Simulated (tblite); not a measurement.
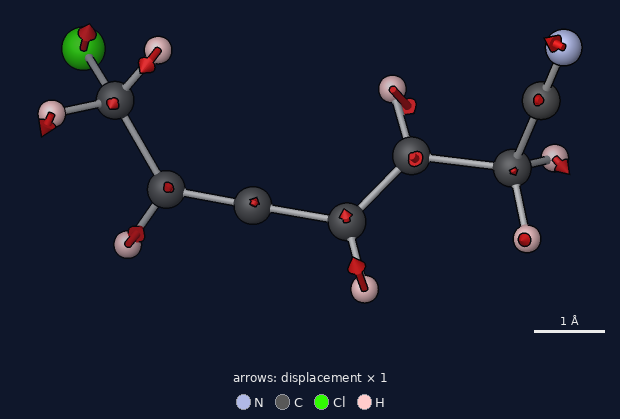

A relaxation of C$_{7}$H$_{7}$ClN (multiplicity 2). The starting structure is drawn; red arrows show the displacements, at their true length. The two geometries are superimposed by the best rigid fit.

The picture is a ball-and-stick view, seen at a tilt.

All numbers below come from GFN2-xTB geometry optimisation, gas phase in tblite 0.8.0. 

**What did the optimiser do to the structure, and how much energy did it gain?**

The atom that moves furthest after the best rigid fit is an H atom (0.79 Å). By element the largest moves are H 0.79 Å, Cl 0.58 Å, N 0.40 Å, C 0.32 Å. Among the contacts that change: C–C 1.416 → 1.342 Å, C–C 1.334 → 1.381 Å, C–C 1.486 → 1.448 Å, C–Cl 1.773 → 1.797 Å. Among the angles between lasting bonds that change: C–C–C 121.2° → 124.5°, C–C–H 118.2° → 121.3°, H–C–H 106.4° → 109.3°. The energy falls by 49.9 kJ/mol in 105 geometry steps.

The GFN2-xTB geometry optimisation behind this (16 atoms in its input) took 0.8 s on one thread of Arm Neoverse V1, with a peak memory of 0.18 GiB. The host was shared with other jobs, which can slow a run.
